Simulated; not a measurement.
**C₃H₆N₂: geometry optimisation**

Aim: relax C₃H₆N₂ at this level.

The runs use an electronic-structure code; RHF/def2-SVP.

### Step 1. The system as given

SMILES `CN1C=NC1`, 11 atoms, charge 0, spin multiplicity 1.

Atoms are counted from 1 here; the program's logs count them from 0.

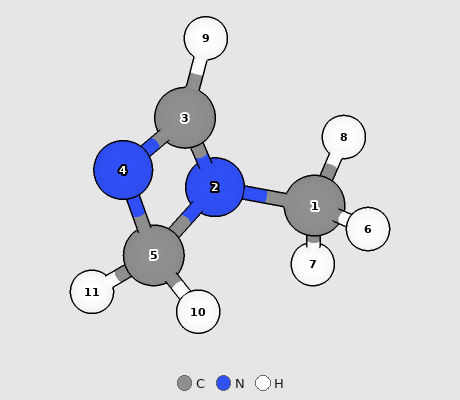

As it starts; carbon grey, nitrogen blue, hydrogen white; atoms are numbered from 1 in the order of the file.

Coordinates:

```
C    -1.21947    0.71152   -0.12134
N    -0.23825   -0.34882   -0.06030
C     0.45594   -0.80695    1.05944
N     1.67124   -0.92864    0.58820
C     1.12392   -0.32997   -0.65806
H    -0.83016    1.70902    0.19935
H    -1.60639    0.80674   -1.15643
H    -2.07857    0.45379    0.53085
H     0.04670   -1.05302    2.05795
H     1.50743    0.69388   -0.85559
H     1.23300   -0.96465   -1.56356
```

### Step 2. Relaxation

input.yaml reads:

```yaml
crystal:
  periodic: [false, false, false]
  atoms:
    - { symbol: C, position_ang: [-1.219471, 0.71152, -0.121343] }
    - { symbol: "N", position_ang: [-0.238245, -0.348822, -0.060304] }
    - { symbol: C, position_ang: [0.455936, -0.806948, 1.059437] }
    - { symbol: "N", position_ang: [1.671243, -0.928642, 0.588197] }
    - { symbol: C, position_ang: [1.123922, -0.329972, -0.65806] }
    - { symbol: H, position_ang: [-0.830157, 1.709022, 0.199347] }
    - { symbol: H, position_ang: [-1.606387, 0.806741, -1.156432] }
    - { symbol: H, position_ang: [-2.078568, 0.45379, 0.530849] }
    - { symbol: H, position_ang: [0.046696, -1.053023, 2.057951] }
    - { symbol: H, position_ang: [1.507426, 0.69388, -0.855587] }
    - { symbol: H, position_ang: [1.233005, -0.964647, -1.563556] }
basis:
  gaussian: { orbitals: def2-SVP }
hamiltonian:
  xc: hf
output:
  forces: true
relax:
  f_tol: 0.003
  max_steps: 120
```

Started as:

```bash
$ dft run input.yaml --threads 1 --pin off --max-ram 2560MiB --backend cpu --events-out ev --progress --plain --runs-dir out
```

Standard output:

```text
Warning: RAYON_NUM_THREADS=1 ignored (pool sized by the plan → 1); use --threads N
The last accepted step is kept in <dir> (removed where the run ends without a failure and the disk answers)
Engine: dft, aarch64-unknown-linux-gnu
Functional definition: HF
  exchange = exact_x
  correlation = 0
1156 factors; integrals over basis functions are off by at most 3.2e-4 eV
mean field evaluation 1: about -6139.8756 eV, gradient 3.1e1 eV
mean field evaluation 2: about -6140.0894 eV, gradient 3.1e1 eV
mean field evaluation 4: about -6142.8172 eV, gradient 4.8e0 eV
mean field evaluation 8: about -6142.8965 eV, gradient 2.2e-1 eV
mean field -6142.89691452 eV, -225.7472978034 hartree, gradient 2.4e-5 eV, S^2 0.000000; 0 other end points of the search recorded, 0 dependent functions left out
the calculation of the forces begins
reference -6142.89691452 eV, -225.7472978034 hartree; 19, 19 occupied and 81, 81 virtual orbitals, 1156 factors
relax step   1: F+E_penalty+E_count = -6142.89691452 eV  Δ(F+E_penalty+E_count) = +0.000e0 eV  max|allowed force component| = 3.472e0 eV/Å  Δτ_max = 0.0000 Å  (38 SCF iters, accepted)
these checks for a lower state are left out or cut short: starts, cluster_reference, orbital_swaps, neighbouring_geometries, increment
1156 factors; integrals over basis functions are off by at most 3.0e-4 eV
mean field evaluation 16: about -6143.0302 eV, gradient 7.5e-1 eV
mean field -6143.03144130 eV, -225.7522415715 hartree, gradient 4.3e-5 eV, S^2 0.000000; 0 other end points of the search recorded, 0 dependent functions left out
the calculation of the forces begins
reference -6143.03144130 eV, -225.7522415715 hartree; 19, 19 occupied and 81, 81 virtual orbitals, 1156 factors
relax step   2: F+E_penalty+E_count = -6143.03144130 eV  Δ(F+E_penalty+E_count) = -1.345e-1 eV  max|allowed force component| = 5.707e-1 eV/Å  Δτ_max = 0.0528 Å  (36 SCF iters, accepted)
these checks for a lower state are left out or cut short: starts, cluster_reference, orbital_swaps, neighbouring_geometries, increment
1156 factors; integrals over basis functions are off by at most 2.9e-4 eV
mean field -6143.03741042 eV, -225.7524609325 hartree, gradient 3.9e-5 eV, S^2 0.000000; 0 other end points of the search recorded, 0 dependent functions left out
the calculation of the forces begins
reference -6143.03741042 eV, -225.7524609325 hartree; 19, 19 occupied and 81, 81 virtual orbitals, 1156 factors
relax step   3: F+E_penalty+E_count = -6143.03741042 eV  Δ(F+E_penalty+E_count) = -5.969e-3 eV  max|allowed force component| = 2.381e-1 eV/Å  Δτ_max = 0.0189 Å  (36 SCF iters, accepted)
these checks for a lower state are left out or cut short: starts, cluster_reference, orbital_swaps, neighbouring_geometries, increment
1156 factors; integrals over basis functions are off by at most 2.9e-4 eV
mean field evaluation 32: about -6143.0411 eV, gradient 4.4e-3 eV
mean field -6143.04112802 eV, -225.7525975520 hartree, gradient 3.9e-5 eV, S^2 0.000000; 0 other end points of the search recorded, 0 dependent functions left out
the calculation of the forces begins
reference -6143.04112802 eV, -225.7525975520 hartree; 19, 19 occupied and 81, 81 virtual orbitals, 1156 factors
relax step   4: F+E_penalty+E_count = -6143.04112802 eV  Δ(F+E_penalty+E_count) = -3.718e-3 eV  max|allowed force component| = 7.978e-2 eV/Å  Δτ_max = 0.0176 Å  (36 SCF iters, accepted)
these checks for a lower state are left out or cut short: starts, cluster_reference, orbital_swaps, neighbouring_geometries, increment
1156 factors; integrals over basis functions are off by at most 2.9e-4 eV
mean field -6143.04155823 eV, -225.7526133620 hartree, gradient 2.3e-5 eV, S^2 0.000000; 0 other end points of the search recorded, 0 dependent functions left out
the calculation of the forces begins
reference -6143.04155823 eV, -225.7526133620 hartree; 19, 19 occupied and 81, 81 virtual orbitals, 1156 factors
relax step   5: F+E_penalty+E_count = -6143.04155823 eV  Δ(F+E_penalty+E_count) = -4.302e-4 eV  max|allowed force component| = 7.308e-2 eV/Å  Δτ_max = 0.0039 Å  (28 SCF iters, accepted)
these checks for a lower state are left out or cut short: starts, cluster_reference, orbital_swaps, neighbouring_geometries, increment
1156 factors; integrals over basis functions are off by at most 2.9e-4 eV
mean field -6143.04247416 eV, -225.7526470218 hartree, gradient 3.9e-5 eV, S^2 0.000000; 0 other end points of the search recorded, 0 dependent functions left out
the calculation of the forces begins
reference -6143.04247416 eV, -225.7526470218 hartree; 19, 19 occupied and 81, 81 virtual orbitals, 1156 factors
relax step   6: F+E_penalty+E_count = -6143.04247416 eV  Δ(F+E_penalty+E_count) = -9.159e-4 eV  max|allowed force component| = 8.641e-2 eV/Å  Δτ_max = 0.0159 Å  (36 SCF iters, accepted)
these checks for a lower state are left out or cut short: starts, cluster_reference, orbital_swaps, neighbouring_geometries, increment
1156 factors; integrals over basis functions are off by at most 2.9e-4 eV
mean field -6143.04274208 eV, -225.7526568674 hartree, gradient 1.6e-5 eV, S^2 0.000000; 0 other end points of the search recorded, 0 dependent functions left out
the calculation of the forces begins
reference -6143.04274208 eV, -225.7526568674 hartree; 19, 19 occupied and 81, 81 virtual orbitals, 1156 factors
relax step   7: F+E_penalty+E_count = -6143.04274208 eV  Δ(F+E_penalty+E_count) = -2.679e-4 eV  max|allowed force component| = 6.602e-2 eV/Å  Δτ_max = 0.0082 Å  (29 SCF iters, accepted)
these checks for a lower state are left out or cut short: starts, cluster_reference, orbital_swaps, neighbouring_geometries, increment
1156 factors; integrals over basis functions are off by at most 2.9e-4 eV
mean field -6143.04283328 eV, -225.7526602190 hartree, gradient 1.5e-5 eV, S^2 0.000000; 0 other end points of the search recorded, 0 dependent functions left out
the calculation of the forces begins
reference -6143.04283328 eV, -225.7526602190 hartree; 19, 19 occupied and 81, 81 virtual orbitals, 1156 factors
relax step   8: F+E_penalty+E_count = -6143.04283328 eV  Δ(F+E_penalty+E_count) = -9.120e-5 eV  max|allowed force component| = 1.038e-2 eV/Å  Δτ_max = 0.0047 Å  (28 SCF iters, accepted)
these checks for a lower state are left out or cut short: starts, cluster_reference, orbital_swaps, neighbouring_geometries, increment
1156 factors; integrals over basis functions are off by at most 2.9e-4 eV
mean field evaluation 64: about -6143.0428 eV, gradient 2.1e-5 eV
mean field -6143.04283759 eV, -225.7526603773 hartree, gradient 2.1e-5 eV, S^2 0.000000; 0 other end points of the search recorded, 0 dependent functions left out
the calculation of the forces begins
reference -6143.04283759 eV, -225.7526603773 hartree; 19, 19 occupied and 81, 81 virtual orbitals, 1156 factors
relax step   9: F+E_penalty+E_count = -6143.04283759 eV  Δ(F+E_penalty+E_count) = -4.309e-6 eV  max|allowed force component| = 1.021e-2 eV/Å  Δτ_max = 0.0021 Å  (25 SCF iters, accepted)
these checks for a lower state are left out or cut short: starts, cluster_reference, orbital_swaps, neighbouring_geometries, increment
1156 factors; integrals over basis functions are off by at most 2.9e-4 eV
mean field -6143.04284095 eV, -225.7526605008 hartree, gradient 1.6e-5 eV, S^2 0.000000; 0 other end points of the search recorded, 0 dependent functions left out
the calculation of the forces begins
reference -6143.04284095 eV, -225.7526605008 hartree; 19, 19 occupied and 81, 81 virtual orbitals, 1156 factors
relax step  10: F+E_penalty+E_count = -6143.04284095 eV  Δ(F+E_penalty+E_count) = -3.361e-6 eV  max|allowed force component| = 4.018e-3 eV/Å  Δτ_max = 0.0026 Å  (28 SCF iters, accepted)
these checks for a lower state are left out or cut short: starts, cluster_reference, orbital_swaps, neighbouring_geometries, increment
1156 factors; integrals over basis functions are off by at most 2.9e-4 eV
mean field -6143.04284012 eV, -225.7526604703 hartree, gradient 2.4e-5 eV, S^2 0.000000; 0 other end points of the search recorded, 0 dependent functions left out
the calculation of the forces begins
reference -6143.04284012 eV, -225.7526604703 hartree; 19, 19 occupied and 81, 81 virtual orbitals, 1156 factors
relax step  11: F+E_penalty+E_count = -6143.04284012 eV  Δ(F+E_penalty+E_count) = +8.294e-7 eV  max|allowed force component| = 6.669e-3 eV/Å  Δτ_max = 0.0007 Å  (24 SCF iters, rejected (line search))
these checks for a lower state are left out or cut short: starts, cluster_reference, orbital_swaps, neighbouring_geometries, increment
1156 factors; integrals over basis functions are off by at most 2.9e-4 eV
mean field -6143.04284198 eV, -225.7526605388 hartree, gradient 4.4e-5 eV, S^2 0.000000; 0 other end points of the search recorded, 0 dependent functions left out
the calculation of the forces begins
reference -6143.04284198 eV, -225.7526605388 hartree; 19, 19 occupied and 81, 81 virtual orbitals, 1156 factors
relax step  12: F+E_penalty+E_count = -6143.04284198 eV  Δ(F+E_penalty+E_count) = -1.034e-6 eV  max|allowed force component| = 1.976e-3 eV/Å  Δτ_max = 0.0003 Å  (23 SCF iters, accepted)
1156 factors; integrals over basis functions are off by at most 2.9e-4 eV
mean field -6143.04284198 eV, -225.7526605388 hartree, gradient 4.4e-5 eV, S^2 0.000000; 1 other end points of the search recorded, 0 dependent functions left out
the calculation of the forces begins
reference -6143.04284198 eV, -225.7526605388 hartree; 19, 19 occupied and 81, 81 virtual orbitals, 1156 factors
Total energy: -6143.04284198 eV, -225.7526605388 hartree
Atom 0 at    -1.200830     0.699692    -0.114768 Å, force    -0.001080     0.000477     0.001004 eV/Å
Atom 1 at    -0.251374    -0.382532    -0.083372 Å, force    -0.000274     0.000648     0.000326 eV/Å
Atom 2 at     0.445374    -0.796308     1.043119 Å, force    -0.001976    -0.000235     0.000247 eV/Å
Atom 3 at     1.626625    -0.862502     0.598641 Å, force     0.001553     0.001196    -0.000796 eV/Å
Atom 4 at     1.103726    -0.326647    -0.660027 Å, force    -0.000440    -0.000679    -0.000745 eV/Å
Atom 5 at    -0.784368     1.656080     0.225836 Å, force     0.000133    -0.000325    -0.000262 eV/Å
Atom 6 at    -1.572674     0.829108    -1.130889 Å, force     0.000724    -0.000536     0.000404 eV/Å
Atom 7 at    -2.053121     0.452135     0.518629 Å, force     0.000599     0.000039    -0.000463 eV/Å
Atom 8 at     0.049132    -1.039528     2.025220 Å, force    -0.000070    -0.000157    -0.000007 eV/Å
Atom 9 at     1.451439     0.684848    -0.875749 Å, force     0.000397    -0.000431     0.000418 eV/Å
Atom 10 at     1.251470    -0.971447    -1.526141 Å, force     0.000433     0.000003    -0.000127 eV/Å
Dipole moment:    -0.487354     0.352555    -0.089560 e Å
```

Run time: 22 s. Hardware: 1 thread of Arm Neoverse V2, shared host; peak memory 0.2 GiB.

Energy and force along the way:

```csv
step,energy from step 1 (eV),largest force component (eV/Å)
1,0.0000,3.4716
2,-0.1345,0.5707
3,-0.1405,0.2381
4,-0.1442,0.0798
5,-0.1446,0.0731
6,-0.1456,0.0864
7,-0.1458,0.0660
8,-0.1459,0.0104
9,-0.1459,0.0102
10,-0.1459,0.0040
11,-0.1459,0.0067
12,-0.1459,0.0020
```

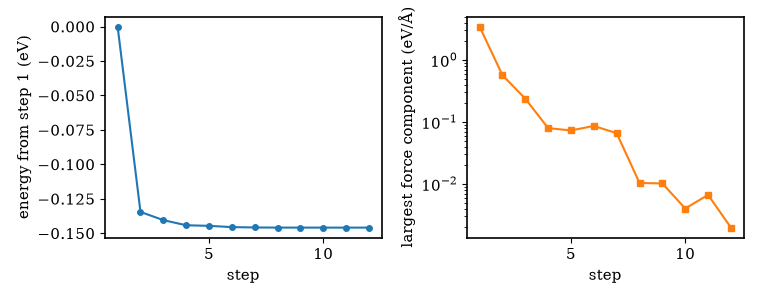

Energy and force, step by step.

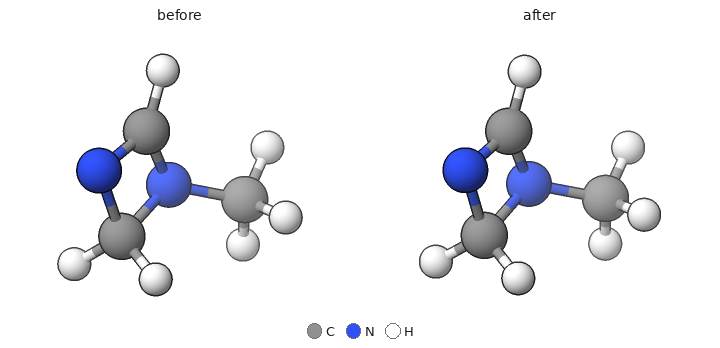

Before and after, at one scale.

Bonds that changed most:

```csv
bond,before (Å),after (Å),change (Å)
C3–N4,1.309,1.264,-0.045
N4–C5,1.487,1.465,-0.022
C5–H11,1.111,1.090,-0.021
C1–H6,1.118,1.097,-0.020
C3–H9,1.107,1.087,-0.020
C5–H10,1.111,1.091,-0.020
C1–H7,1.109,1.090,-0.019
C1–H8,1.109,1.090,-0.019
```

### Step 3. Results

| quantity | value |
| --- | --- |
| energy gained | 0.1459 eV |
| root mean square move | 0.048 Å |
| dipole moment | 2.92 D |

In words: Bond lengths: C1–N2 1.440 Å, C1–H6 1.097 Å, C1–H7 1.090 Å, C1–H8 1.090 Å, N2–C3 1.388 Å, N2–C5 1.474 Å, C3–N4 1.264 Å, C3–H9 1.087 Å, N4–C5 1.465 Å, C5–H10 1.091 Å, C5–H11 1.090 Å. Angles: N2–C1–H6 113.5°, N2–C1–H7 109.5°, N2–C1–H8 109.4°, H6–C1–H7 108.4°, H6–C1–H8 108.3°, H7–C1–H8 107.6°, C1–N2–C3 124.9°, C1–N2–C5 124.7°, C3–N2–C5 82.4°, N2–C3–N4 101.5°, N2–C3–H9 128.1°, N4–C3–H9 130.3°, C3–N4–C5 87.1°, N2–C5–N4 88.7°, N2–C5–H10 113.9°, N2–C5–H11 114.4°, N4–C5–H10 113.3°, N4–C5–H11 114.7° and more. No frequencies were computed here.
